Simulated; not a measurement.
BH₃

```csv
atom,x (Å),y (Å),z (Å)
B,0.3031,0.0000,0.1750
H,0.2226,0.0001,1.3870
H,1.3930,-0.0001,-0.3612
H,-0.7062,0.0001,-0.5007
```

Method: RKS PBE-D4/def2-SVP.

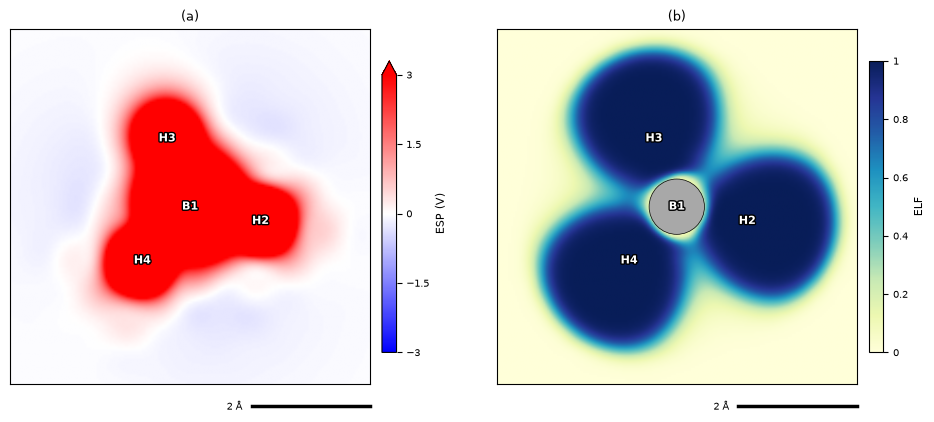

Figure 1. (a) electrostatic potential; (b) ELF on the molecular plane. Grey discs cover the atomic cores in the ELF map.

> What do the fields say about this system?

Atoms in the plane: B and H.
B–H (1.21 Å): the ELF climbs to about 1 towards the hydrogen, as it does in any bond to H (an ordinary covalent bond to hydrogen).
In this plane, outside the dense part of the molecule, the potential is most negative (−0.3 V) near H2, H3 and H4.

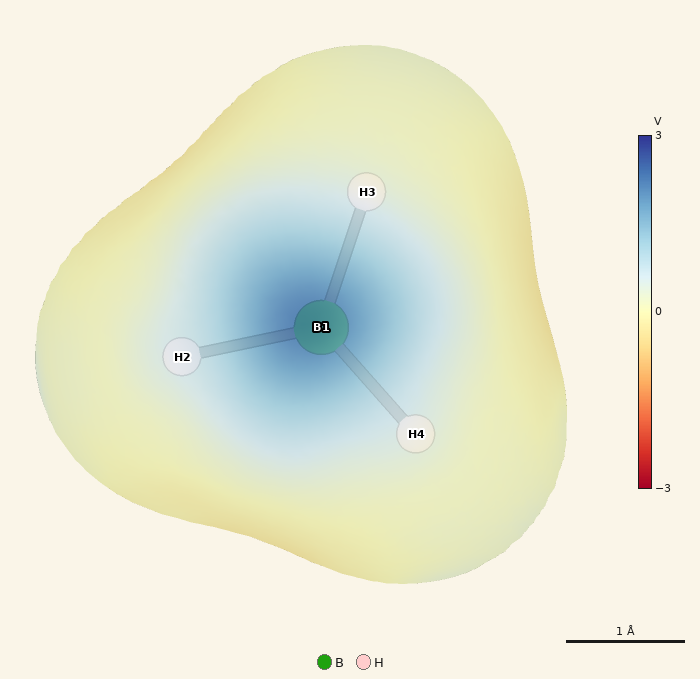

Figure 2. The electrostatic potential painted on the density surface at 0.002 e/bohr³, seen across its widest extent; the colour scale runs from red (negative) to blue (positive).

> Which sites attract a positive test charge, and which a negative one?

A positive charge is drawn to the negative regions and a negative charge to the positive ones. The most negative region (about −0.3 V) lies over H4, the most positive (about +2.2 V) over B1.

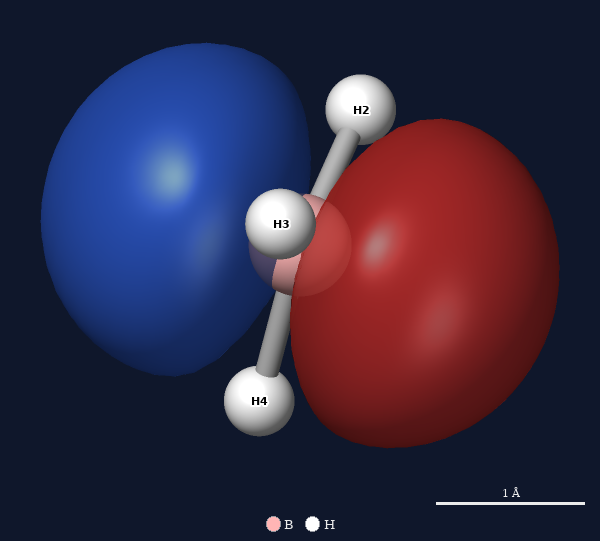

Figure 3. The LUMO at ±0.15 Å⁻³ᐟ² (red and blue are the two phases), seen at an oblique angle.

> What is the character of this orbital?

It lies mainly on B1 (about 75 %), H2 (about 10 %), H3 (about 10 %) and H4 (about 10 %); it changes sign across the molecular plane (π type). Its energy is −3.00 eV.

Time and hardware: the PBE-D4/def2-SVP relaxation behind this (4 atoms in its input) needed 2.7 s of wall time on one thread of Intel Xeon Platinum 8488C (Sapphire Rapids), with a peak memory of 0.099 GiB. Launch command: `dft run input.yaml --threads 1 --pin off --max-ram 2048MiB --backend cpu --events-out ev --progress --plain --runs-dir out`. The host was shared, and the program was a development build.
